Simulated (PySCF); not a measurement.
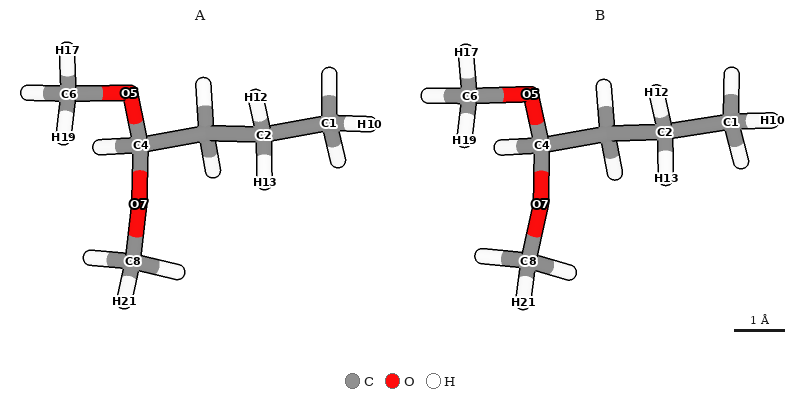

Two geometries of C$_{6}$H$_{14}$O$_{2}$, drawn at one scale. One is the start of a relaxation, the other its converged end. A stick model, seen at a tilt.

Method: PBE0-D3(BJ)/def2-SVP geometry optimisation, gas phase in PySCF 2.14.0, density-fitted response routines. 

**Which geometry has the lower energy?**

Structure B is the relaxed one. The start comes from GFN2-xTB. Over 10 geometry steps the energy falls by 5.58 kJ/mol. Largest force component: 0.97 eV/Å at the start, 0.01 eV/Å at the end. An H atom moves most after the best rigid fit: 0.22 Å. By element the largest moves are H 0.22 Å, C 0.09 Å, O 0.04 Å. Near-neighbour distances that change, for instance: C–C 1.534 → 1.519 Å, C–O 1.412 → 1.400 Å, C–H 1.090 → 1.101 Å, C–O 1.389 → 1.379 Å.

Cost: the PBE0-D3(BJ)/def2-SVP geometry optimisation behind this (22 atoms in its input) took 4.7 min on one thread (processor not recorded).
